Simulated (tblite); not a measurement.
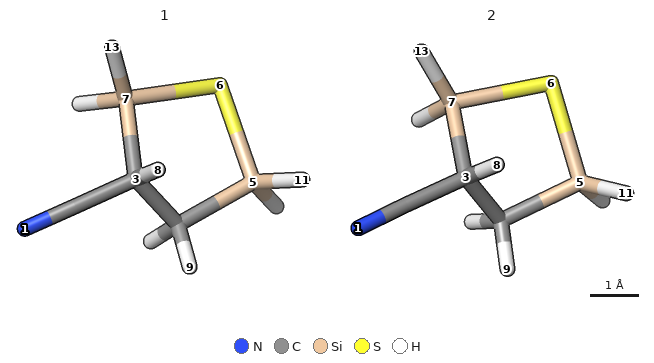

Two geometries of C₃H₇NSSi₂, drawn at one scale. One is the start of a relaxation, the other its converged end. A stick model, seen at a tilt.

Computed with GFN2-xTB geometry optimisation, gas phase in tblite 0.8.0. 

### Which one is relaxed?

Structure 1 is the relaxed one. After 58 geometry steps the energy has fallen by 6.89 kcal/mol. The largest moves after the best rigid fit, 0.48 Å, are those of H atoms. By element the largest moves are H 0.48 Å, N 0.47 Å, S 0.33 Å, C 0.23 Å, Si 0.13 Å. Near-neighbour distances that change, for instance: C–Si 1.883 → 1.926 Å, C–Si 1.868 → 1.908 Å, C–C 1.466 → 1.429 Å, C–H 1.112 → 1.092 Å. Among the angles between lasting bonds that change: C–C–Si 103.1° → 110.5°, H–C–H 112.0° → 106.4°, C–Si–S 96.2° → 101.3°. Groups turn about C–Si by about 20°.

The GFN2-xTB geometry optimisation behind this (14 atoms in its input) took 0.8 s of wall time on one thread of Arm Neoverse N1, with a peak memory of 0.18 GiB. The host was shared, so the time is rough.
